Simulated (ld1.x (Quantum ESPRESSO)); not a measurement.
# A PAW potential for Br, from input to tests

Do these settings give a usable potential? It is generated, then checked for transferability, scattering, ghosts and hardness.

The numbers are computed with ld1.x (Quantum ESPRESSO) 7.5 (LDA (PW92), scalar-relativistic, spin-unpolarised reference atom).

## (1) The atom and the settings

The settings as typed:

* element: bromine (Br, Z = 35)
* type: PAW
* frozen core: [Ne]
* valence charge: 25
* reference configuration: 3s2 3p6 3d10 4s2 4p5
* partial waves: 3s (bound): rcut 1.05, rcutus 1.15 bohr; 4s (bound): rcut 1.05, rcutus 1.15 bohr; 3p (bound): rcut 0.95, rcutus 1.20 bohr; 4p (bound): rcut 0.95, rcutus 1.20 bohr; 3d (bound): rcut 0.80, rcutus 0.95 bohr; 3d channel at -3.7 Ry: rcut 0.80, rcutus 0.95 bohr; 4f channel at 0.4 Ry: rcut 0.95, rcutus 1.05 bohr; 4f channel at 2.3 Ry: rcut 0.95, rcutus 1.05 bohr
* local potential: all-electron potential smoothed inside 0.80 bohr (lloc = -1)
* core correction: Bessel-smoothed model core, default radius (core density twice the valence density)
* augmentation charge: PSQ, inside the norm-conserving radii

An earlier all-electron run gives the scale for the radii.

All-electron outer shells of the reference configuration (LDA (PW92), scalar-relativistic, ld1.x):

| shell | level (eV) | outermost node (bohr) | outermost maximum (bohr) |
| --- | --- | --- | --- |
| 2s | -1730.54 | 0.06 | 0.16 |
| 2p | -1527.85 | – | 0.13 |
| 3s | -237.19 | 0.23 | 0.48 |
| 3p | -173.21 | 0.21 | 0.48 |
| 3d | -67.00 | – | 0.43 |
| 4s | -20.32 | 0.67 | 1.41 |
| 4p | -8.00 | 0.70 | 1.66 |

## (2) Generating the potential

File Br.in:

```
 &input
   title='Br', zed=35., rel=1, dft='PW', iswitch=3,
   config='[Ar] 3d10 4s2 4p5 4f-2',
   nld=4, rlderiv=1.30, eminld=-19.0, emaxld=5.0, deld=0.04
 /
 &inputp
   pseudotype=3, lpaw=.true., tm=.true., lloc=-1, rcloc=0.80,
   nlcc=.true., new_core_ps=.true.,
   which_augfun='PSQ', rmatch_augfun_nc=.true.,
   file_pseudopw='Br.UPF', file_wfcaegen='ae.wfc', file_wfcncgen='nc.wfc', file_beta='beta', file_chi='chi', file_wfcusgen='us.wfc'
 /
8
3S  1  0   2.00   0.00  1.05  1.15  0.0
4S  2  0   2.00   0.00  1.05  1.15  0.0
3P  2  1   6.00   0.00  0.95  1.20  0.0
4P  3  1   5.00   0.00  0.95  1.20  0.0
3D  3  2  10.00   0.00  0.80  0.95  0.0
3D  3  2   0.00  -3.70  0.80  0.95  0.0
4F  4  3  -2.00   0.40  0.95  1.05  0.0
4F  4  3  -2.00   2.30  0.95  1.05  0.0
 &test
   configts(1)='3s2 3p6 3d10 4s2 4p5'
 /
```

The run is started by

```console
$ ld1.x < Br.in > Br.out
```

What the program wrote to Br.out (without the banner and most projector matrices):

```text
     Program LD1 v.7.5
     --------------------------- All-electron run ----------------------------

     Br
     scalar relativistic calculation

     atomic number is 35.00
     dft =PW   lsd =0 sic =0 latt =0  beta=0.20 tr2=1.0E-14
     Exchange-correlation= PW
                           (   1   4   0   0   0   0   0)
     mesh =1213 r(mesh) =  98.95369 a.u. xmin = -7.00 dx = 0.01250
     1 Ry =  13.60569312 eV, c = 137.03599908

     n l     nl                  e(Ry)          e(Ha)          e(eV)
     1 0     1S 1( 2.00)      -977.2323      -488.6162    -13295.9230
     2 0     2S 1( 2.00)      -127.1924       -63.5962     -1730.5412
     2 1     2P 1( 6.00)      -112.2948       -56.1474     -1527.8491
     3 0     3S 1( 2.00)       -17.4334        -8.7167      -237.1933
     3 1     3P 1( 6.00)       -12.7305        -6.3652      -173.2070
     3 2     3D 1(10.00)        -4.9243        -2.4621       -66.9981
     4 0     4S 1( 2.00)        -1.4935        -0.7467       -20.3201
     4 1     4P 1( 5.00)        -0.5882        -0.2941        -8.0025

     final scf error:  6.0E-15 reached in  28 iterations

     Etot =   -5206.230783 Ry,   -2603.115391 Ha,  -70834.378358 eV

     Ekin =    5317.037020 Ry,    2658.518510 Ha,   72341.974020 eV
     Encl =  -12560.636766 Ry,   -6280.318383 Ha, -170896.169273 eV
     Eh   =    2214.854159 Ry,    1107.427080 Ha,   30134.626002 eV
     Exc  =    -177.485196 Ry,     -88.742598 Ha,   -2414.809107 eV

     normalization and overlap integrals

     s(1S/1S) =  1.000000  <r> =   0.0428  <r2> =    0.0025  r(max) =   0.0279
     s(2S/2S) =  1.000000  <r> =   0.1898  <r2> =    0.0425  r(max) =   0.1604
     s(2P/2P) =  1.000000  <r> =   0.1656  <r2> =    0.0336  r(max) =   0.1280
     s(3S/3S) =  1.000000  <r> =   0.5526  <r2> =    0.3514  r(max) =   0.4817
     s(3P/3P) =  1.000000  <r> =   0.5649  <r2> =    0.3742  r(max) =   0.4817
     s(3D/3D) =  1.000000  <r> =   0.5909  <r2> =    0.4336  r(max) =   0.4305
     s(4S/4S) =  1.000000  <r> =   1.6697  <r2> =    3.2053  r(max) =   1.4115
     s(4P/4P) =  1.000000  <r> =   2.1027  <r2> =    5.2238  r(max) =   1.6606

     ------------------------ End of All-electron run ------------------------

     --------------------- Generating PAW atomic setup --------------------

      Generating local potential from pseudized AE potential:
      Matching radius rcloc =   0.8000

      Local pseudo, rcloc= 0.794 Estimated cut-off energy=    38.69 Ry

      Computing core charge for nlcc:

       r > 0.25 : true rho core
      Core charge pseudized with two Bessel functions
      Integrated core pseudo-charge :   8.02
      Wfc-us  3S rcutus= 1.156  Estimated cut-off energy=    43.14 Ry
      Wfc-us  4S rcutus= 1.156  Estimated cut-off energy=    89.35 Ry
      Wfc-us  3P rcutus= 1.215  Estimated cut-off energy=    60.06 Ry
      Wfc-us  4P rcutus= 1.215  Estimated cut-off energy=    47.02 Ry
      Wfc-us  3D rcutus= 0.946  Estimated cut-off energy=   132.24 Ry
      Wfc-us  3D rcutus= 0.946  Estimated cut-off energy=   147.73 Ry
      Wfc-us  4F rcutus= 1.046  Estimated cut-off energy=   128.81 Ry
      Wfc-us  4F rcutus= 1.046  Estimated cut-off energy=   130.42 Ry

     Required augmentation: PSQ   radius:    1.200000

     Q pseudized with Bessel functions
     Expected ecutrho=     688.7153 due to l1=  2   l2=  3

     Estimated PAW energy = -940.789898 Ryd

     The PAW screened D coefficients
     1.29070    14.89443     0.00000     0.00000     0.00000     0.00000
     0.00000     0.00000
    14.89443    15.08540     0.00000     0.00000     0.00000     0.00000
     0.00000     0.00000
     0.00000     0.00000    -9.21577    -1.62889     0.00000     0.00000
     0.00000     0.00000
     0.00000     0.00000    -1.62889     0.42059     0.00000     0.00000
     0.00000     0.00000
     0.00000     0.00000     0.00000     0.00000    -5.76024    -3.06490
     0.00000     0.00000
     0.00000     0.00000     0.00000     0.00000    -3.06490    -1.62394
     0.00000     0.00000
     0.00000     0.00000     0.00000     0.00000     0.00000     0.00000
    -0.05602    -0.06282
     0.00000     0.00000     0.00000     0.00000     0.00000     0.00000
    -0.06282    -0.06814

     The PAW descreened D coefficients (US)
    14.12453    -1.11503     0.00000     0.00000     0.00000     0.00000
     0.00000     0.00000
    -1.11503    -4.57847     0.00000     0.00000     0.00000     0.00000
     0.00000     0.00000
     0.00000     0.00000    15.34566     5.82393     0.00000     0.00000
     0.00000     0.00000
     0.00000     0.00000     5.82393     2.12776     0.00000     0.00000
     0.00000     0.00000
     0.00000     0.00000     0.00000     0.00000    14.41734     8.60611
     0.00000     0.00000
     0.00000     0.00000     0.00000     0.00000     8.60611     5.08140
     0.00000     0.00000
     0.00000     0.00000     0.00000     0.00000     0.00000     0.00000
     0.70120     0.70459
     0.00000     0.00000     0.00000     0.00000     0.00000     0.00000
     0.70459     0.71232

     ------------------- End of pseudopotential generation -------------------

     [... the all-electron block is printed once more ...]


     Computing logarithmic derivative in   1.30138
     Computing logarithmic derivative in   1.30138
     Computing the partial wave expansion
     R is outside the sphere for l=    0 j= 0.00
     R is outside the sphere for l=    0 j= 0.00
     R is outside the sphere for l=    1 j= 0.00
     R is outside the sphere for l=    1 j= 0.00
     R is outside the sphere for l=    2 j= 0.00
     R is outside the sphere for l=    2 j= 0.00
     R is outside the sphere for l=    3 j= 0.00
     R is outside the sphere for l=    3 j= 0.00

     ---------------------- Testing the pseudopotential ----------------------

     Br
     scalar relativistic calculation

     atomic number is 35.00   valence charge is 25.00
     dft = SLA  PW   NOGX NOGC   lsd =0 sic =0 latt =0  beta=0.20 tr2=1.0E-14
     mesh =1213 r(mesh) =  98.95369 xmin = -7.00 dx = 0.01250

     n l     nl             e AE (Ry)        e PS (Ry)    De AE-PS (Ry)
     1 0     3S   1( 2.00)      -17.43339      -17.43278       -0.00061
     2 1     3P   1( 6.00)      -12.73048      -12.72988       -0.00060
     3 2     3D   1(10.00)       -4.92427       -4.92372       -0.00055
     2 0     4S   1( 2.00)       -1.49350       -1.49344       -0.00006
     3 1     4P   1( 5.00)       -0.58817       -0.58813       -0.00004

     eps = 7.2E-15  iter = 10

     Etot =   -5206.230783 Ry,   -2603.115391 Ha,  -70834.378358 eV
     Etotps =  -940.790054 Ry,    -470.395027 Ha,  -12800.100772 eV

     Ekin =     910.323703 Ry,     455.161852 Ha,   12385.584946 eV
     Encl =   -2359.198262 Ry,   -1179.599131 Ha,  -32098.527573 eV
     Ehrt =     685.571074 Ry,     342.785537 Ha,    9327.669648 eV
     Ecxc =    -177.486569 Ry,     -88.743285 Ha,   -2414.827794 eV
     (Ecc =     -59.455265 Ry,     -29.727633 Ha,    -808.930095 eV)

     ---------------------- End of pseudopotential test ----------------------
```

Wall time 2.7 s (1 thread of Neoverse-V1, shared host). (Generation and the later configuration tests together.)

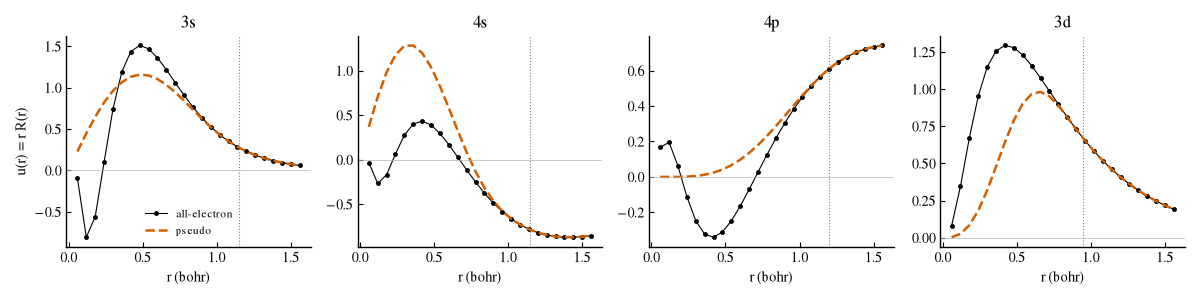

Bound waves of the atom and their pseudo partners (3s, 4s, 4p, 3d), with the matching radii dotted. The curves join 26 sampled radii, too few to resolve the innermost nodes.

[end of part 1 of 2]
